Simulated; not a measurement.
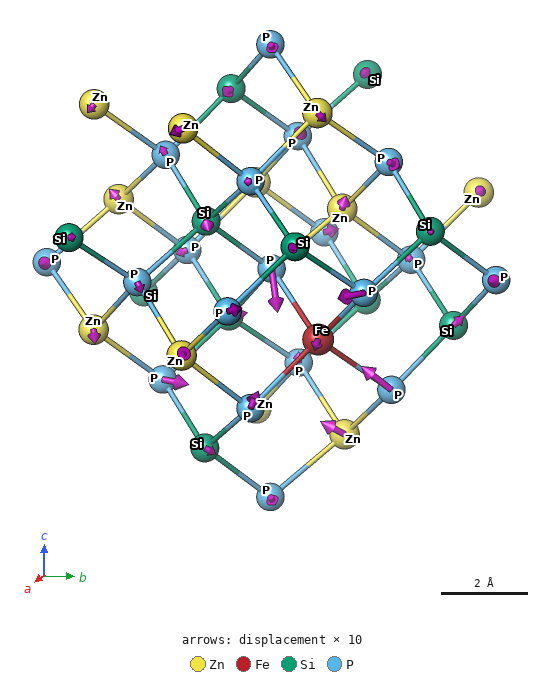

This is a relaxation of a defect cell of composition Zn$_{15}$FeSi$_{16}$P$_{32}$. The starting structure is drawn; purple arrows show the displacements, 10 times their true length.

A ball-and-stick model of the atoms within 5.8 Å of the atom that moves most (axes of the cell of the calculation, reduced to other axes), seen slightly off an axis. Lengths and directions refer to the drawn axes.

Computed with DFT, PBEsol, PAW, plane waves. Settings: plane-wave cutoff 420 eV; k-point mesh 1 × 1 × 1; mesh shifted by (0.25, 0.25, 0.25); collinear spin; atoms relaxed in a fixed cell; force threshold 0.03 eV/Å; at most 80 steps.

> Atoms of which element are displaced furthest, and by how much?

Phosphorus: up to 0.12 Å, against 0.07 Å for zinc.

> Describe the change and its energy.

A P atom moves most: 0.12 Å along [2 1 −3]. Largest moves by element: P 0.12 Å, Zn 0.07 Å, Si 0.05 Å, Fe 0.03 Å. The cell doesn't change. Near-neighbour distances that change, for instance: Fe–P 2.382 → 2.279 Å, P–Zn 2.266 → 2.356 Å, Fe–P 2.349 → 2.282 Å, P–Si 2.200 → 2.258 Å. Bond angles that change, for instance: Zn–P–Si 111.2° → 107.2°, P–Si–P 112.2° → 108.6°, P–Si–P 107.7° → 111.2°. Over 3 geometry steps the energy falls by 0.529 eV per cell of the calculation. The largest force component goes from 1.1 to 0.015 eV/Å.

The PBEsol relaxation behind this (64 atoms in its input) took 16 s of wall time on one NVIDIA GB300 GPU, with 8 threads of Arm Neoverse V2. The command was `dft run in.yaml --threads 8 --pin off --max-ram 118750MiB --runs-dir r --events-out ev --progress --plain --backend cuda --devices 0,`. The host was shared with other jobs. The program was a development build.
